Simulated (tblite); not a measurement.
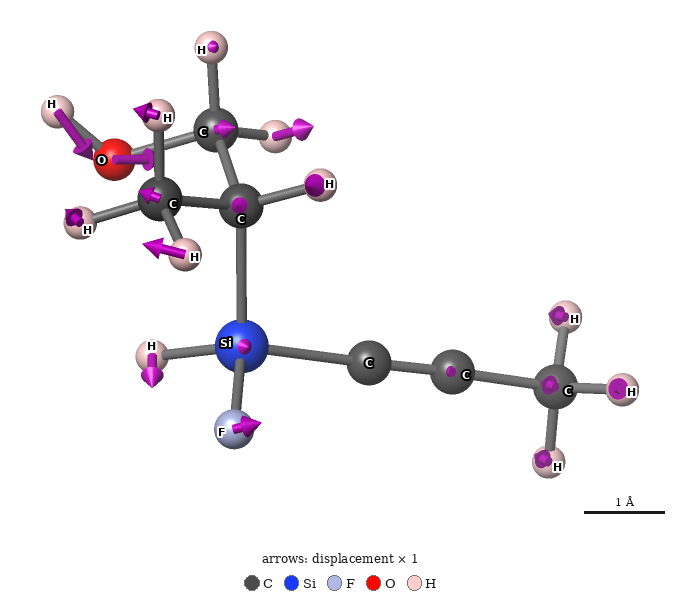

This is a relaxation of C6H11FOSi. The starting structure is drawn; purple arrows show the displacements, at their true length. The two geometries are superimposed by the best rigid fit.

The picture is a ball-and-stick view, seen from a free direction.

All numbers below come from tblite 0.8.0, GFN2-xTB geometry optimisation, gas phase. 

Q: What did the optimiser do to the structure, and how much energy did it gain?

A: The atom that moves furthest after the best rigid fit is an H atom (0.82 Å). By element the largest moves are H 0.82 Å, O 0.74 Å, F 0.39 Å, C 0.30 Å, Si 0.19 Å. Near-neighbour distances that change, for instance: F–Si 1.700 → 1.624 Å, C–H 1.140 → 1.090 Å, C–Si 1.869 → 1.910 Å, C–C 1.474 → 1.443 Å. Bond angles that change, for instance: F–Si–H 113.2° → 103.5°, C–Si–H 107.0° → 114.8°, C–C–O 105.5° → 112.2°. Among other motions, groups turn about C–O by about 45°, C–Si by about 25°. Over 167 geometry steps the energy falls by 0.556 eV.

The GFN2-xTB geometry optimisation behind this (20 atoms in its input) needed 2.3 s (wall time) on one thread of Arm Neoverse N1, with a peak memory of 0.18 GiB. The host was shared, so the time is rough.
